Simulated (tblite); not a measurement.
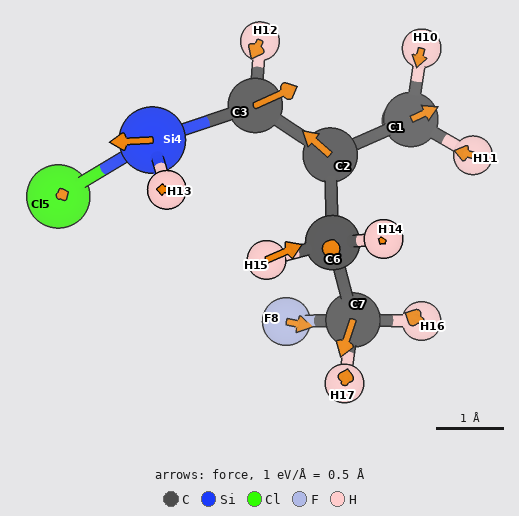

Starting geometry of C5H9ClFSi (multiplicity 2) with the computed forces as orange arrows. A ball-and-stick model, seen at a tilt.

Level of theory: tblite 0.8.0, GFN2-xTB geometry optimisation, gas phase. 

Q: What follows when this structure is relaxed?

A: It isn't relaxed: the largest force vector, on a C atom, is 1.89 eV/Å. The final displacements have little in common with the starting forces (cosine between the two patterns 0.17). The energy falls by 60.4 kJ/mol in 147 geometry steps. The largest move after the best rigid fit is that of an H atom, 1.68 Å. By element the largest moves are H 1.68 Å, Cl 1.65 Å, F 0.76 Å, Si 0.36 Å, C 0.34 Å. Near-neighbour distances that change, for instance: C–H 1.130 → 1.092 Å, C–Si 1.815 → 1.842 Å, H–Si 1.471 → 1.447 Å, C–H 1.108 → 1.086 Å. Bond angles that change, for instance: C–Si–H 113.4° → 124.6°, F–C–H 115.0° → 106.5°, Si–C–H 121.4° → 115.1°. Among other motions, groups turn about C–Si by about 75°, C–C by about 50°, C–C by about 30°. The run took 1.3 s on 1 thread of Arm Neoverse V1, with other jobs on the host.
